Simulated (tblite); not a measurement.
## Geometry relaxation, with input and output: C₄H₁₁SSi (charge −1)

System: C₄H₁₁SSi, charge −1, SMILES CCC[SiH-]SC.
Method: GFN2-xTB geometry optimisation, gas phase (tblite 0.8.0).

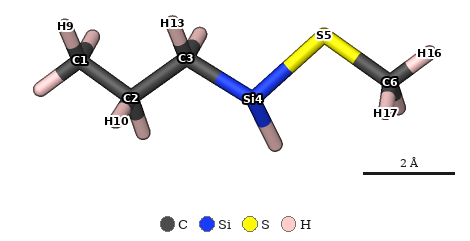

Fig. 1: The starting structure (stick view, seen at a tilt; atoms are numbered from 1 in the order of the input).

Key numbers:

```tsv
quantity	value
outcome	converged
total energy	−525.7293 eV
hardware	1 CPU thread, shared host
wall time	0.72 s
peak memory	0.18 GiB
```

Input:
```
{"job": {"xc": "GFN2-xTB", "basis": "xTB", "kind": "relax"}, "charge": -1, "multiplicity": 1}
C     -3.192200     0.110600    -0.130600
C     -1.852900    -0.546100    -0.349200
C     -0.726800     0.193700     0.406400
Si     0.974800    -0.523900     0.208300
S      2.362400     0.692000     1.320800
C      3.968400     0.187000     0.667900
H     -3.979100    -0.432600    -0.671500
H     -3.187600     1.148200    -0.496000
H     -3.463900     0.127800     0.932600
H     -1.908300    -1.591100     0.011900
H     -1.633900    -0.586200    -1.416000
H     -0.714100     1.233200     0.054800
H     -0.987700     0.234600     1.481200
H      1.393000    -0.515200    -1.211100
H      4.037000     0.391500    -0.401500
H      4.754700     0.760800     1.186400
H      4.149300    -0.872400     0.860700
```

The first line tells a small driver script what to run in tblite; the rest is the geometry in Å.

Command:
```bash
OMP_NUM_THREADS=1 python <driver script> task.json out
```

Output:
```
step      E/eV     max force
  0    -525.19326    2.821
  1    -525.35800    1.954
  2    -525.49741    0.874
  3    -525.54425    0.545
  4    -525.56186    0.467
  5    -525.57520    0.404
  6    -525.59192    0.354
  7    -525.60444    0.380
  8    -525.61220    0.244
  9    -525.61838    0.256
 10    -525.62516    0.265
 11    -525.63230    0.324
 12    -525.63836    0.222
 13    -525.64280    0.203
 14    -525.64702    0.237
 15    -525.65168    0.235
 16    -525.65621    0.196
 17    -525.66027    0.181
 18    -525.66428    0.212
 19    -525.66846    0.256
 20    -525.67326    0.286
 21    -525.67899    0.277
 22    -525.68427    0.222
 23    -525.68809    0.173
 24    -525.69072    0.132
 25    -525.69233    0.097
 26    -525.69360    0.097
 27    -525.69495    0.087
 28    -525.69628    0.108
 29    -525.69759    0.113
 30    -525.69886    0.096
 31    -525.69998    0.109
 32    -525.70095    0.094
 33    -525.70195    0.072
 34    -525.70320    0.082
 35    -525.70490    0.123
 36    -525.70706    0.159
 37    -525.70923    0.122
 38    -525.71097    0.101
 39    -525.71242    0.110
 40    -525.71408    0.120
 41    -525.71617    0.133
 42    -525.71838    0.109
 43    -525.72022    0.082
 44    -525.72151    0.064
 45    -525.72249    0.078
 46    -525.72333    0.071
 47    -525.72395    0.056
 48    -525.72436    0.051
 49    -525.72471    0.043
 50    -525.72511    0.051
 51    -525.72559    0.051
 52    -525.72605    0.053
 53    -525.72638    0.034
 54    -525.72658    0.037
 55    -525.72673    0.032
 56    -525.72687    0.027
 57    -525.72701    0.028
 58    -525.72711    0.018
 59    -525.72718    0.020
 60    -525.72721    0.014
 61    -525.72724    0.011
 62    -525.72726    0.012
 63    -525.72729    0.017
 64    -525.72731    0.016
 65    -525.72734    0.011
 66    -525.72736    0.012
 67    -525.72738    0.012
 68    -525.72740    0.013
 69    -525.72743    0.016
 70    -525.72748    0.019
 71    -525.72754    0.024
 72    -525.72762    0.028
 73    -525.72770    0.020
 74    -525.72776    0.023
 75    -525.72783    0.023
 76    -525.72790    0.029
 77    -525.72799    0.030
 78    -525.72806    0.020
 79    -525.72812    0.023
 80    -525.72818    0.023
 81    -525.72828    0.038
 82    -525.72840    0.045
 83    -525.72854    0.032
 84    -525.72867    0.027
 85    -525.72876    0.021
 86    -525.72884    0.024
 87    -525.72888    0.019
 88    -525.72890    0.008
 89    -525.72891    0.008
 90    -525.72892    0.007
 91    -525.72893    0.009
 92    -525.72894    0.008
 93    -525.72895    0.009
 94    -525.72897    0.010
 95    -525.72899    0.011
 96    -525.72901    0.014
 97    -525.72904    0.013
 98    -525.72906    0.011
 99    -525.72908    0.014
100    -525.72912    0.015
101    -525.72916    0.019
102    -525.72920    0.019
103    -525.72923    0.012
104    -525.72925    0.011
105    -525.72927    0.009
106    -525.72929    0.012
107    -525.72930    0.010
108    -525.72931    0.007
109    -525.72931    0.004
110    -525.72931    0.004
111    -525.72931    0.004
112    -525.72932    0.004
113    -525.72932    0.003
114    -525.72932    0.002
```

Trajectory as extended XYZ (Å, eV, eV/Å), 12 frames, from step=0 to step=114:
```
17
Properties=species:S:1:pos:R:3:forces:R:3 step=0 energy=-525.19326
C    -3.1922    0.1106   -0.1306   -0.6770   0.3290  -0.0520
C    -1.8529   -0.5461   -0.3492    1.0060  -0.2120   0.7590
C    -0.7268    0.1937    0.4064   -0.9840   0.5560  -0.1220
Si    0.9748   -0.5239    0.2083    0.1400  -2.8000  -0.3160
S     2.3624    0.6920    1.3208    0.7210   1.2370   0.3960
C     3.9684    0.1870    0.6679    0.2530  -0.0620   0.1470
H    -3.9791   -0.4326   -0.6715    0.0580   0.1230   0.1000
H    -3.1876    1.1482   -0.4960    0.0100  -0.2610   0.1170
H    -3.4639    0.1278    0.9326    0.1260  -0.0060  -0.2320
H    -1.9083   -1.5911    0.0119    0.2040   0.3490  -0.1280
H    -1.6339   -0.5862   -1.4160    0.1680   0.0270  -0.0480
H    -0.7141    1.2332    0.0548   -0.3190   0.2190   0.0130
H    -0.9877    0.2346    1.4812    0.0820  -0.0510  -0.4240
H     1.3930   -0.5152   -1.2111   -0.0410   0.7230   0.0010
H     4.0370    0.3915   -0.4015   -0.1290  -0.0860   0.0610
H     4.7547    0.7608    1.1864   -0.4180  -0.0830  -0.1370
H     4.1493   -0.8724    0.8607   -0.2000  -0.0020  -0.1340
17
Properties=species:S:1:pos:R:3:forces:R:3 step=10 energy=-525.62516
C    -3.1913    0.1092   -0.1357    0.0980  -0.0580  -0.0060
C    -1.8130   -0.5387   -0.3306   -0.1410   0.0320  -0.0620
C    -0.7103    0.1948    0.3988    0.2570  -0.0520   0.0390
Si    0.9682   -0.7394    0.2353   -0.0970   0.0260   0.0540
S     2.3340    0.7551    1.2622    0.0570   0.1690   0.1190
C     3.9411    0.1858    0.6630   -0.1360  -0.0360  -0.0470
H    -3.9748   -0.4301   -0.6699    0.0180  -0.0630  -0.0420
H    -3.1872    1.1375   -0.4950    0.0540   0.0150  -0.0150
H    -3.4557    0.1261    0.9207    0.0370  -0.0100   0.0300
H    -1.8432   -1.5709    0.0285   -0.0130  -0.0580  -0.0260
H    -1.5872   -0.5766   -1.4038    0.0240  -0.0190   0.0840
H    -0.6798    1.2299    0.0415    0.0720   0.0630  -0.0240
H    -0.9642    0.2428    1.4594   -0.0600   0.0360   0.1180
H     1.3547   -0.3491   -1.1422    0.0210   0.0780  -0.1770
H     4.0133    0.3665   -0.4075   -0.0220  -0.0340  -0.0860
H     4.7249    0.7457    1.1721   -0.0900   0.0190   0.0370
H     4.0634   -0.8764    0.8582   -0.0780  -0.1090   0.0060
17
Properties=species:S:1:pos:R:3:forces:R:3 step=20 energy=-525.67326
C    -3.1432    0.0907   -0.1362    0.0180  -0.0170  -0.0150
C    -1.7643   -0.5468   -0.3106   -0.0240   0.0350  -0.0240
C    -0.6738    0.1942    0.4324    0.1210   0.0260   0.0020
Si    1.0189   -0.6915    0.2155   -0.2390   0.0810   0.1350
S     2.2984    0.8433    1.2570   -0.0760   0.0580   0.0340
C     3.8431    0.1610    0.6511   -0.0070  -0.0250  -0.0340
H    -3.9096   -0.4620   -0.6788   -0.0490  -0.0480  -0.0540
H    -3.1388    1.1150   -0.5029    0.0190   0.0570  -0.0170
H    -3.4219    0.1108    0.9161    0.0250  -0.0030   0.0370
H    -1.8093   -1.5841    0.0359    0.0940  -0.0160   0.0130
H    -1.5142   -0.5752   -1.3767    0.0040  -0.0480   0.0210
H    -0.6202    1.2229    0.0574   -0.0790   0.0530  -0.0400
H    -0.9544    0.2806    1.4865    0.0720  -0.1160   0.0470
H     1.3252   -0.2349   -1.1692    0.0550   0.0320  -0.1080
H     3.9173    0.3052   -0.4244   -0.0110   0.0640  -0.0970
H     4.6517    0.6893    1.1502    0.1050  -0.0510  -0.0060
H     3.8882   -0.9067    0.8514   -0.0260  -0.0810   0.1040
17
Properties=species:S:1:pos:R:3:forces:R:3 step=31 energy=-525.69998
C    -3.1168    0.0654   -0.1491   -0.0170   0.0150   0.0000
C    -1.7268   -0.5486   -0.3020    0.0140   0.0000   0.0210
C    -0.6676    0.2376    0.4416   -0.1040   0.0240   0.0220
Si    1.0195   -0.6073    0.2074    0.0080   0.0270   0.0590
S     2.2977    0.9163    1.2571   -0.0030  -0.0080  -0.0550
C     3.7890    0.1328    0.6410    0.0470  -0.0190   0.0040
H    -3.8817   -0.4878   -0.6991    0.0470  -0.0350   0.0190
H    -3.1094    1.0914   -0.5172   -0.0140  -0.0040  -0.0090
H    -3.3955    0.0912    0.9043   -0.0280  -0.0200  -0.0150
H    -1.7253   -1.5785    0.0700   -0.0240   0.0120  -0.0070
H    -1.4661   -0.6002   -1.3639    0.0230   0.0120   0.0060
H    -0.6895    1.2810    0.1008    0.0110  -0.0200  -0.0110
H    -0.9203    0.2567    1.5062   -0.0410   0.0060   0.0060
H     1.3343   -0.1666   -1.1843    0.0210   0.0520  -0.0490
H     3.8501    0.2574   -0.4405   -0.0050  -0.0080   0.0140
H     4.6505    0.6029    1.1124    0.0390  -0.0240   0.0000
H     3.7510   -0.9314    0.8704    0.0260  -0.0120  -0.0040
17
Properties=species:S:1:pos:R:3:forces:R:3 step=41 energy=-525.71617
C    -3.1252    0.0264   -0.1721    0.0000   0.0190   0.0010
C    -1.7088   -0.5359   -0.2831   -0.0460  -0.0310  -0.0200
C    -0.6958    0.2887    0.4802   -0.1310   0.0180  -0.0100
Si    1.0127   -0.5018    0.2143    0.0590  -0.0060   0.0940
S     2.3698    0.9819    1.2134    0.0240  -0.0620   0.0100
C     3.8094    0.0819    0.6248    0.0380  -0.0020   0.0110
H    -3.8490   -0.5716   -0.7336    0.0590   0.0380   0.0570
H    -3.1500    1.0487   -0.5514   -0.0270  -0.0390  -0.0300
H    -3.4287    0.0555    0.8754   -0.0320  -0.0400  -0.0520
H    -1.6912   -1.5614    0.0983    0.0270  -0.0100   0.0030
H    -1.4164   -0.5926   -1.3352    0.0070   0.0250  -0.0310
H    -0.7634    1.3311    0.1480    0.0260   0.0360  -0.0200
H    -0.9830    0.2802    1.5353    0.0910   0.0200   0.0630
H     1.3266   -0.0272   -1.1644   -0.0750   0.0160  -0.0830
H     3.8743    0.1784   -0.4599    0.0040  -0.0310   0.0360
H     4.7033    0.5028    1.0837    0.0010   0.0140  -0.0070
H     3.7083   -0.9730    0.8812   -0.0260   0.0340  -0.0220
17
Properties=species:S:1:pos:R:3:forces:R:3 step=51 energy=-525.72559
C    -3.1325   -0.0035   -0.1885    0.0040  -0.0040   0.0050
C    -1.6964   -0.5202   -0.2662   -0.0410  -0.0150  -0.0270
C    -0.7109    0.3289    0.5065   -0.0110  -0.0030  -0.0030
Si    1.0082   -0.4372    0.2201    0.0130  -0.0230  -0.0060
S     2.4209    1.0044    1.2001    0.0090  -0.0300  -0.0220
C     3.8301    0.0481    0.6202   -0.0330   0.0020   0.0060
H    -3.8218   -0.6337   -0.7550    0.0370   0.0020  -0.0010
H    -3.1858    1.0092   -0.5878   -0.0220  -0.0080   0.0090
H    -3.4675    0.0214    0.8482    0.0050   0.0110   0.0010
H    -1.6548   -1.5463    0.1098    0.0240  -0.0140   0.0290
H    -1.3875   -0.5656   -1.3147    0.0190   0.0180  -0.0110
H    -0.7989    1.3685    0.1722    0.0090   0.0490   0.0010
H    -0.9793    0.3133    1.5657   -0.0170   0.0060   0.0360
H     1.2539    0.0552   -1.1694    0.0100   0.0020  -0.0310
H     3.8909    0.1220   -0.4659    0.0110   0.0020   0.0220
H     4.7404    0.4451    1.0695   -0.0330  -0.0090  -0.0140
H     3.6840   -0.9975    0.8900    0.0150   0.0140   0.0060
17
Properties=species:S:1:pos:R:3:forces:R:3 step=62 energy=-525.72726
C    -3.1311   -0.0130   -0.1908   -0.0020  -0.0020   0.0010
C    -1.6894   -0.5106   -0.2612    0.0090   0.0010   0.0000
C    -0.7122    0.3455    0.5147    0.0060   0.0040  -0.0030
Si    1.0023   -0.4267    0.2073   -0.0050   0.0040   0.0020
S     2.4203    1.0013    1.1897    0.0040   0.0040  -0.0040
C     3.8252    0.0362    0.6195   -0.0030  -0.0010   0.0040
H    -3.8029   -0.6570   -0.7608   -0.0080  -0.0060   0.0000
H    -3.2007    0.9969   -0.5941   -0.0040   0.0020   0.0020
H    -3.4725    0.0113    0.8436    0.0000  -0.0030   0.0060
H    -1.6325   -1.5352    0.1187   -0.0070  -0.0020  -0.0030
H    -1.3733   -0.5523   -1.3079    0.0000   0.0060  -0.0050
H    -0.8027    1.3879    0.1854    0.0010  -0.0020   0.0020
H    -0.9805    0.3245    1.5753    0.0080   0.0000  -0.0090
H     1.2388    0.0726   -1.1835    0.0040   0.0000   0.0000
H     3.8917    0.1036   -0.4663   -0.0010  -0.0030   0.0070
H     4.7344    0.4339    1.0690   -0.0060  -0.0030  -0.0030
H     3.6780   -1.0069    0.8965    0.0030   0.0020   0.0020
17
Properties=species:S:1:pos:R:3:forces:R:3 step=72 energy=-525.72762
C    -3.1346   -0.0177   -0.1865    0.0010  -0.0020   0.0030
C    -1.6894   -0.5039   -0.2656    0.0280  -0.0010   0.0050
C    -0.7102    0.3509    0.5095    0.0010   0.0150   0.0050
Si    1.0045   -0.4203    0.2015   -0.0040  -0.0010   0.0040
S     2.4233    1.0086    1.1814   -0.0140  -0.0040   0.0070
C     3.8239    0.0309    0.6242    0.0030   0.0030   0.0030
H    -3.8026   -0.6681   -0.7536   -0.0130  -0.0100   0.0010
H    -3.2194    0.9915   -0.5886    0.0120   0.0060   0.0070
H    -3.4695    0.0006    0.8500   -0.0050   0.0020   0.0070
H    -1.6262   -1.5302    0.1082   -0.0020  -0.0050  -0.0010
H    -1.3770   -0.5384   -1.3135   -0.0040   0.0050  -0.0130
H    -0.8013    1.3944    0.1845   -0.0020  -0.0020  -0.0070
H    -0.9721    0.3279    1.5717   -0.0110  -0.0050  -0.0100
H     1.2462    0.0762   -1.1885   -0.0050   0.0020  -0.0090
H     3.8896    0.0879   -0.4622    0.0130  -0.0100   0.0070
H     4.7334    0.4307    1.0708    0.0040  -0.0020  -0.0100
H     3.6744   -1.0090    0.9117   -0.0040   0.0080   0.0010
17
Properties=species:S:1:pos:R:3:forces:R:3 step=82 energy=-525.72840
C    -3.1403   -0.0287   -0.1679    0.0110  -0.0020  -0.0040
C    -1.6897   -0.4918   -0.2830    0.0420   0.0010   0.0150
C    -0.7076    0.3613    0.4905   -0.0060   0.0200   0.0150
Si    1.0065   -0.4126    0.1855    0.0020   0.0000   0.0180
S     2.4243    1.0183    1.1664   -0.0150   0.0020  -0.0080
C     3.8244    0.0231    0.6394    0.0070  -0.0020   0.0030
H    -3.8091   -0.6871   -0.7249   -0.0140   0.0080  -0.0070
H    -3.2463    0.9821   -0.5609   -0.0070   0.0020   0.0070
H    -3.4559   -0.0226    0.8753    0.0170   0.0000  -0.0040
H    -1.6045   -1.5238    0.0710   -0.0050  -0.0030  -0.0060
H    -1.3951   -0.5009   -1.3367   -0.0140  -0.0080  -0.0080
H    -0.7955    1.4061    0.1678   -0.0140  -0.0120  -0.0080
H    -0.9704    0.3366    1.5523    0.0000   0.0000  -0.0010
H     1.2539    0.0789   -1.2044   -0.0070   0.0060  -0.0160
H     3.8945    0.0473   -0.4480   -0.0040  -0.0070   0.0070
H     4.7355    0.4323    1.0747   -0.0080  -0.0050   0.0040
H     3.6683   -1.0067    0.9578    0.0150   0.0020  -0.0060
17
Properties=species:S:1:pos:R:3:forces:R:3 step=93 energy=-525.72895
C    -3.1391   -0.0356   -0.1567    0.0040  -0.0020   0.0000
C    -1.6866   -0.4867   -0.2950    0.0000   0.0010   0.0020
C    -0.7080    0.3693    0.4790    0.0030   0.0010   0.0000
Si    1.0060   -0.4043    0.1756    0.0010  -0.0020  -0.0020
S     2.4239    1.0261    1.1525    0.0050  -0.0010  -0.0030
C     3.8240    0.0167    0.6505    0.0000  -0.0010  -0.0020
H    -3.8140   -0.6923   -0.7089   -0.0020   0.0070   0.0010
H    -3.2591    0.9787   -0.5370    0.0010  -0.0040   0.0040
H    -3.4347   -0.0410    0.8922   -0.0060  -0.0040  -0.0050
H    -1.5893   -1.5218    0.0466   -0.0040   0.0010  -0.0010
H    -1.4048   -0.4823   -1.3525   -0.0020  -0.0030   0.0050
H    -0.8016    1.4124    0.1537    0.0020   0.0020  -0.0010
H    -0.9719    0.3446    1.5405   -0.0010  -0.0030   0.0000
H     1.2490    0.0835   -1.2171    0.0010   0.0030  -0.0050
H     3.8960    0.0178   -0.4366    0.0000   0.0010  -0.0020
H     4.7341    0.4338    1.0799   -0.0020  -0.0010   0.0030
H     3.6690   -1.0070    0.9881   -0.0010   0.0040   0.0060
17
Properties=species:S:1:pos:R:3:forces:R:3 step=103 energy=-525.72923
C    -3.1404   -0.0396   -0.1495    0.0010  -0.0010   0.0010
C    -1.6873   -0.4853   -0.2981   -0.0020  -0.0020   0.0040
C    -0.7062    0.3725    0.4710    0.0010   0.0000  -0.0010
Si    1.0088   -0.3941    0.1557   -0.0030  -0.0110   0.0040
S     2.4259    1.0373    1.1310    0.0070   0.0060  -0.0020
C     3.8255    0.0127    0.6592    0.0000  -0.0060   0.0020
H    -3.8156   -0.6853   -0.7142    0.0030   0.0030  -0.0020
H    -3.2624    0.9822   -0.5082    0.0000  -0.0020   0.0020
H    -3.4351   -0.0684    0.8992   -0.0040   0.0060  -0.0020
H    -1.5860   -1.5201    0.0430    0.0020  -0.0050  -0.0050
H    -1.4122   -0.4806   -1.3574   -0.0010   0.0050   0.0070
H    -0.8030    1.4160    0.1480   -0.0070   0.0010  -0.0030
H    -0.9647    0.3456    1.5338    0.0040  -0.0010   0.0000
H     1.2431    0.0984   -1.2365    0.0020   0.0030  -0.0050
H     3.9030   -0.0111   -0.4273    0.0040   0.0040   0.0020
H     4.7351    0.4339    1.0857   -0.0040   0.0110  -0.0040
H     3.6648   -1.0020    1.0195   -0.0040  -0.0100   0.0030
17
Properties=species:S:1:pos:R:3:forces:R:3 step=114 energy=-525.72932
C    -3.1410   -0.0390   -0.1470    0.0000   0.0000  -0.0010
C    -1.6887   -0.4865   -0.2977    0.0000   0.0000   0.0000
C    -0.7053    0.3708    0.4690    0.0000   0.0000   0.0010
Si    1.0094   -0.3955    0.1505    0.0000   0.0000  -0.0020
S     2.4248    1.0388    1.1249    0.0000   0.0000  -0.0020
C     3.8263    0.0127    0.6617    0.0000   0.0000   0.0000
H    -3.8166   -0.6799   -0.7166   -0.0010   0.0000   0.0000
H    -3.2603    0.9850   -0.5001    0.0000   0.0000  -0.0010
H    -3.4380   -0.0723    0.9010    0.0010   0.0010   0.0000
H    -1.5871   -1.5222    0.0407    0.0000   0.0000   0.0000
H    -1.4156   -0.4796   -1.3573    0.0000   0.0010   0.0000
H    -0.8041    1.4139    0.1451    0.0000   0.0000   0.0020
H    -0.9601    0.3446    1.5326   -0.0010  -0.0010   0.0000
H     1.2426    0.0983   -1.2420   -0.0010  -0.0010   0.0010
H     3.9069   -0.0158   -0.4245    0.0000   0.0000   0.0010
H     4.7335    0.4394    1.0878    0.0000   0.0000  -0.0010
H     3.6663   -1.0007    1.0268    0.0000   0.0010   0.0010
```

Hardware used: one thread of Arm Neoverse V1. The machine was shared with other jobs.
